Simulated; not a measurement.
# Run report: Fe, single-point calculation

The run: single-point calculation of Fe (Im-3m, 1 atom in the cell). Method and program: DFT PBEsol, spin-orbit coupling, plane waves, PAW.

It belongs to a series of runs on one base structure; here: spin-orbit coupling, moments along [0, 0, 1]. Figures and captions count atoms from 1; the log counts them from 0 in places.

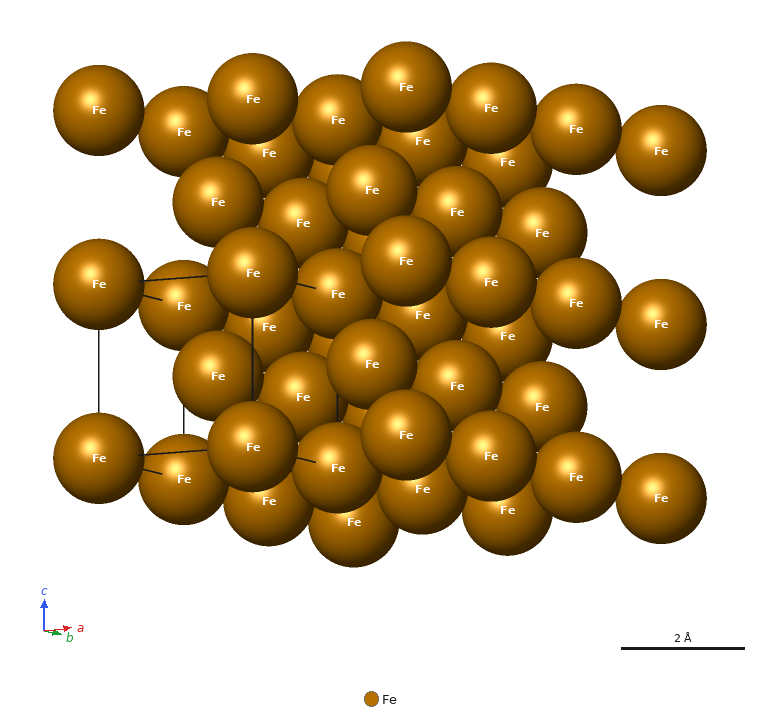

The structure (spheres-only view of the cell 2 times as large as that of the calculation, set on its symmetry axes, repeated 2 × 3 × 2, seen at an oblique angle).

### The input
```yaml
crystal:
  lattice:
    - [-1.4350019627, 1.4350019627, 1.4350019627]
    - [1.4350019627, -1.4350019627, 1.4350019627]
    - [1.4350019627, 1.4350019627, -1.4350019627]
  atoms:
    - { symbol: Fe, position: [0.0, 0.0, 0.0], spin: 2.54, spin_axis: [0.0, 0.0, 1.0] }
basis:
  ecutwfc: 420
  ecutrho_ratio: 4
kpoints:
  mp_grid: { grid: [16, 16, 16] }
hamiltonian:
  xc: pbesol
scf:
  occupations: { method: gaussian, width: 0.05 }
  lower_state_search: "off"
  convergence: { dr2_threshold: 1.0e-09 }
output:
  forces: true
  stress: true
  eigenvalues: true
  populations: true
magnetization:
  noncollinear: true
  spin_orbit: true
checkpoint:
  read: start.run
  write: ck
  compress: false
  write_wavefunctions: false
  write_every: 100000
```

Command:
```bash
dft run input.yaml --threads 4 --pin off --max-ram 9216MiB --backend cpu --events-out ev --progress --plain --runs-dir out
```

### What the program printed
```
Warning: output.stress: scf.convergence.dr2_threshold = 1e-9 eV is looser than the 1e-10 eV advised for a printed stress (1e-10 eV for each atom of the cell: 1). What an SCF threshold leaves in a stress goes as its square root, and in the free energy as the threshold itself, and one threshold admits the most on a small cell: of the crystals measured, under no hybrid functional and no lock of the moments, on runs that ended without the residual-converged pass, on stresses that held no estimate of that error, the worst erred by over 100 MPa in a component at 1e-7 eV an atom and by under 5 at 1e-10. Set scf.convergence.dr2_threshold to 1e-10 eV or tighter. The threshold is an SCF's pass mark: one that does not reach it within its budget of iterations ends unconverged, or closes short of it on a stop that the run arms, and scf.convergence.dr2_threshold's page says what that costs each kind of run
Warning: checkpoint.read: spin treatment differs: saved collinear, current noncollinear; the saved charge density seeds this run and the saved magnetisation is carried along the axis that this deck's starting moments share; the saved density holds an absolute magnetisation of 2.4e0 μB; saved orbitals and DFT+U occupations are not carried; the saved PAW projector densities are carried along that axis
checkpoint.read: the saved state was converged on other pseudopotentials: Fe (saved Fe.paw, this run Fe.paw#standard-fr). This run starts from its density and magnetisation, put in terms of the run's own files where they differ, and converges on those files alone; saved orbitals are not used
Engine: dft, x86_64-unknown-linux-gnu
Pseudopotentials: kind: paw_fr
Pseudopotential: Fe, paw_fr, valence charge 16, recommended cutoff 420 eV (normal), Fe.paw#standard-fr
Functional definition: PBEsol
  exchange = pbesol_x
  correlation = pbesol_c
Crystal: 1 atoms, lattice volume = 11.820 Å³
Basis set: ecut = 420 eV, 225 PW (Γ), exchange–correlation on 36×36×36 points (8 copies of the dense FFT grid, shifted against one another)
Bands: 24, of which v1, the nominal top of the filled ones, is band 16 counted from 1 (15 counted from 0)
Symmetry: 8 space group operations + 8 with time reversal
Magnetic group: BNS 139.537 (UNI 1197), of the structure as read, at distance tolerance 2.3e-5 Å
k-points: 349 of 4096 (time reversal used)
Projection manifold: j_resolved (fully-relativistic pseudo-atomic orbitals)
Non-local potential: Fe, projectors of the file, l = 0: 3, l = 1: 4, l = 2: 6, l = 3: 2
PAW form: soft (Blöchl's): semilocal exchange-correlation on the pseudo side does not see the compensation charge
PAW frozen core: Fe, regenerated for the run's functional, and the local potential with it (the file was generated under x = pbe(κ = 0.804, μ = 0.2195149727645171), c = pbe(β = 0.06672455060314922))
PAW one-centre angular grid: Fe, 590 points (default); XC on 64 Gauss nodes
Initial density: read from a saved state, or passed on in memory by an earlier SCF of this step, an earlier step, the calling program or the single point that the run made first
Starting moments: Σ|m| = 2.54 μB on 1 of 1 site; this step starts from the density that it was given
Initial wavefunctions: pseudopotential atomic-orbital guess
Functional: x = pbesol(κ = 0.804, μ = 0.12345679012345678), c = pbesol(β = 0.046)
iter 1 solved again at ethr=3.99e-6 eV; its pass at ethr=3.10e-3 eV (dr2=6.39e-4 eV) is discarded
SCF iter   1: F=—  HF=-4448.988520 eV  |F-HF|=—  |Δ(HF+E_count)|=         —  Δρ=4.23e-3  dr2=4.33e-4  dr2_m=2.53e-5  ethr=3.99e-6  |M|=2.27e0 ∫|m|=2.37e0 μB  |m|>n=0.0e0 m-floor=0.0e0 τ_xc=0.0e0 mc-row=0.0e0  β_m=0.30  ⟨swp⟩=2.1  Hψ=58290  notcnv=0
preconditioner: auto → none  [metal: Δε(μ)=0.013 eV  Ē_g=9.908 eV  σ=0.050 eV  W_gap=0.15  n_scr=0 (ndim 8)  ℏωp=30.5 eV  f_vac=0.000  D(μ)=0.88/eV (n_scr^D=12)]
SCF iter   2: F=—  HF=-4448.988150 eV  |F-HF|=—  |Δ(HF+E_count)|=   3.70e-4  Δρ=2.81e-3  dr2=1.62e-4  dr2_m=1.63e-5  ethr=2.70e-6  |M|=2.27e0 ∫|m|=2.37e0 μB  |m|>n=0.0e0 m-floor=0.0e0 τ_xc=1.9e-4 mc-row=0.0e0  β_m=0.55  ⟨swp⟩=2.7  Hψ=11302  notcnv=0
SCF iter   3: F=—  HF=-4448.987940 eV  |F-HF|=—  |Δ(HF+E_count)|=   2.10e-4  Δρ=4.71e-4  dr2=6.23e-6  dr2_m=1.19e-6  ethr=1.01e-6  |M|=2.27e0 ∫|m|=2.37e0 μB  |m|>n=0.0e0 m-floor=0.0e0 τ_xc=6.7e-4 mc-row=0.0e0  β_m=0.60  ⟨swp⟩=3.0  Hψ=15796  notcnv=0
SCF iter   4: F=—  HF=-4448.987946 eV  |F-HF|=—  |Δ(HF+E_count)|=   5.86e-6  Δρ=5.17e-4  dr2=2.26e-5  dr2_m=1.36e-6  ethr=3.89e-8  |M|=2.27e0 ∫|m|=2.37e0 μB  |m|>n=0.0e0 m-floor=0.0e0 τ_xc=7.6e-4 mc-row=0.0e0  β_m=0.60  ⟨swp⟩=2.0  Hψ=13972  notcnv=0
SCF iter   5: F=—  HF=-4448.987945 eV  |F-HF|=—  |Δ(HF+E_count)|=   1.41e-6  Δρ=2.71e-5  dr2=1.40e-8  dr2_m=4.38e-8  ethr=3.89e-8  |M|=2.27e0 ∫|m|=2.37e0 μB  |m|>n=0.0e0 m-floor=0.0e0 τ_xc=8.6e-4 mc-row=0.0e0  β_m=0.80  ⟨swp⟩=2.8  Hψ=13195  notcnv=0
SCF iter   6: F=—  HF=-4448.987945 eV  |F-HF|=—  |Δ(HF+E_count)|=   6.04e-8  Δρ=1.03e-5  dr2=3.59e-9  dr2_m=6.21e-9  ethr=8.78e-11  |M|=2.27e0 ∫|m|=2.37e0 μB  |m|>n=0.0e0 m-floor=0.0e0 τ_xc=8.9e-4 mc-row=0.0e0  β_m=0.90  ⟨swp⟩=2.1  Hψ=13788  notcnv=0
SCF iter   7: F=-4448.987945 eV  HF=-4448.987945 eV  |F-HF|=4.87e-10  |Δ(HF+E_count)|=   1.02e-8  Δρ=3.15e-6  dr2=8.57e-10  dr2_m=2.52e-11  ethr=6.25e-12  |M|=2.27e0 ∫|m|=2.37e0 μB  |m|>n=0.0e0 m-floor=0.0e0 τ_xc=9.0e-4 mc-row=0.0e0  ⟨swp⟩=4.5  Hψ=27609  notcnv=0
SCF 1 converged in 7 iterations: F = -4448.987945 eV  dr2 = 8.57e-10
  greatest PAW one-centre occupation: 1.000 electrons in one spin orbital (limit 2), on the Fe atom at site 0 (counted from 0), in its partial waves of l = 0
SCF converged after 7 iterations
Magnetization: |M| = 2.2682 μB,  M = (-0.0000, -0.0000, +2.2682) μB
Absolute magnetization: 2.3722 μB (∫|m|, with the PAW one-centre terms)
  site 0: m = (-0.0000, -0.0000, +2.3081) μB, |m| = 2.3081 μB  (R = 1.03 Å)
Free energy (F): -4448.987945 eV
Harris-Foulkes:  -4448.987945 eV  (|F-HF|=4.87e-10)
Internal energy: -4448.986844 eV  (E = F + TS)
E sigma→0 (E₀):  -4448.987395 eV
Entropy (-TS):   -0.001101 eV (-1.101 meV/atom)
Fermi energy:    17.483598 eV
--- Per-component energies (eV) ---
  E_band       = -225.674225
  E_kinetic    = 349.348807
  E_local      = -2112.630212  (includes V_loc(G=0)·N_el)
  E_nonlocal   = 220.229593
  E_hartree    = 882.894045
  E_xc         = -116.627643
  E_vxc        = -150.775208  (∫ρ·V_xc dr)
  E_paw        = -1335.218271  (= ΣΔE_a)
  E_vpaw       = -297.634307  (= ΣTr[D̂ρ^β])
  E_aug_tail   = 0.000781  (compensation charges beyond the density's cutoff)
  E_ewald      = -2337.164033
  E_core_change = 0.180089  (= ΣΔE_core)
  E_smearing   = -0.001101  (= −TS)
  E_closure    = -0.000000  (closes the sum)
  Σ components = -4448.987945   (vs F -4448.987945, Δ=0.00e0)
--- Forces (eV/Å), atoms counted from 1 ---
  atom   1  Fe     0.00000000     0.00000000     0.00000000
  max |Σ_I F_I| component: 0.00e0 eV/Å
--- Stress (GPa, compression-positive) ---
      -15.276032       0.000000       0.000000
        0.000000     -15.276032       0.000000
        0.000000       0.000000     -15.272280
  P = ⅓ Tr σ = -15.2748 GPa (-152.748 kbar)
--- Band table (eV; the first three rows and the last of 349) ---
  k-point 0: bands = ["-70.2637", "-67.5722", "-36.9117", "-36.4580", "-35.7102", "-33.8695", "-33.4213", "-33.0665", "9.1103", "9.3541", "15.2023", "15.2295", "15.2613", "16.4355", "16.4439", "17.2311", "17.2525", "17.2835", "19.1541", "19.1554", "41.3399", "41.3401", "41.3403", "41.4079"]
  k-point 1: bands = ["-70.2612", "-67.5694", "-36.9184", "-36.4628", "-35.7175", "-33.8772", "-33.4267", "-33.0747", "9.2680", "9.5130", "15.1830", "15.2263", "15.3213", "16.3935", "16.4474", "17.2012", "17.2430", "17.3526", "19.0980", "19.1592", "40.4524", "40.5328", "41.1784", "41.2042"]
  k-point 2: bands = ["-70.2538", "-67.5614", "-36.9378", "-36.4766", "-35.7377", "-33.8996", "-33.4420", "-33.0969", "9.7293", "9.9798", "15.0690", "15.2014", "15.5576", "16.3017", "16.4588", "17.0609", "17.1978", "17.6136", "18.9686", "19.1725", "38.2482", "38.5915", "40.4437", "40.5325"]
  k-point 348: bands = ["-70.1456", "-67.4440", "-37.1644", "-36.7170", "-35.9823", "-34.1577", "-33.7167", "-33.3675", "12.8392", "12.8395", "14.6580", "14.6589", "17.5167", "17.5511", "17.5864", "19.8270", "19.8639", "19.8981", "26.8262", "26.8978", "27.0305", "27.2651", "27.3353", "27.3898"]
--- Löwdin populations: 1 site ---
  site symbol       q [e]
     0     Fe     15.7756
  spilling = 0.014025 (of n_electrons = 16.000000)
```

### File populations.tsv
```
# site	symbol	l	j	q
# orbitals = lowdin
# n_electrons = 16.000000
# spilling = 0.014025
0	Fe	0_3S	0.5	1.987123
0	Fe	0_4S	0.5	0.925472
0	Fe	1_3P	0.5	1.998901
0	Fe	1_3P	1.5	3.997601
0	Fe	2_3D	1.5	2.803396
0	Fe	2_3D	2.5	4.063107
```

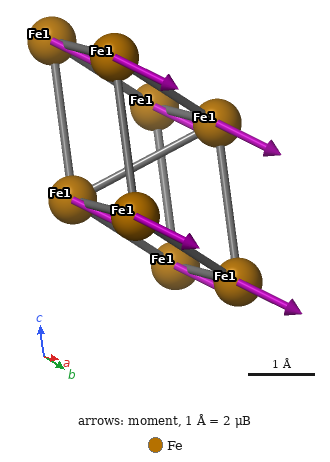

Magnetic moments of the sites as pink arrows (ball-and-stick view of the cell of the calculation, seen slightly off an axis; atoms are numbered from 1 in the order of the input); small moments hardly show. Site moments: Fe1 (2.24 μB). They are counted near the atoms and needn't add up to the moment of the cell.

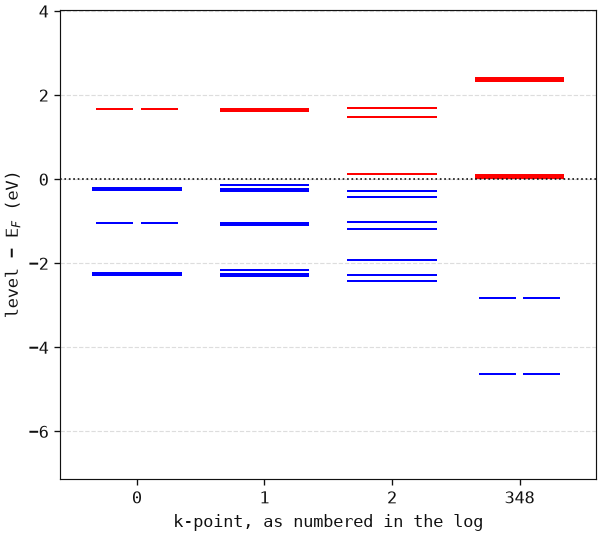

Kohn–Sham levels near the Fermi level (dotted) at the few k-points that the log prints; levels within 0.02 eV of each other stand side by side. The system is metallic on the full mesh.

### Key numbers

```json
{"quantity": "outcome", "value": "converged"}
{"quantity": "space group (tolerance 0.01 Å)", "value": "Im-3m (229)"}
{"quantity": "electrons treated", "value": "16"}
{"quantity": "free energy", "value": "−4448.9879 eV"}
{"quantity": "Fermi energy", "value": "17.484 eV"}
{"quantity": "gap on the k-point mesh", "value": "none (metallic)"}
{"quantity": "net moment of the cell", "value": "2.27 μB"}
{"quantity": "integrated absolute moment", "value": "2.37 μB"}
{"quantity": "pressure", "value": "−15.27 GPa"}
{"quantity": "largest force (length of the vector)", "value": "under 0.001 eV/Å"}
{"quantity": "hardware", "value": "4 threads of Intel Xeon @ 2.50GHz (Skylake/Cascade Lake), 189 GiB of memory available, shared host"}
{"quantity": "wall time", "value": "18 s (CPU time 63 s)"}
{"quantity": "peak memory", "value": "0.59 GiB"}
```

The program warns: the SCF threshold is looser than advised for the printed stress. The cell is under a tension of 15.3 GPa at this level, so it is not at its equilibrium volume.
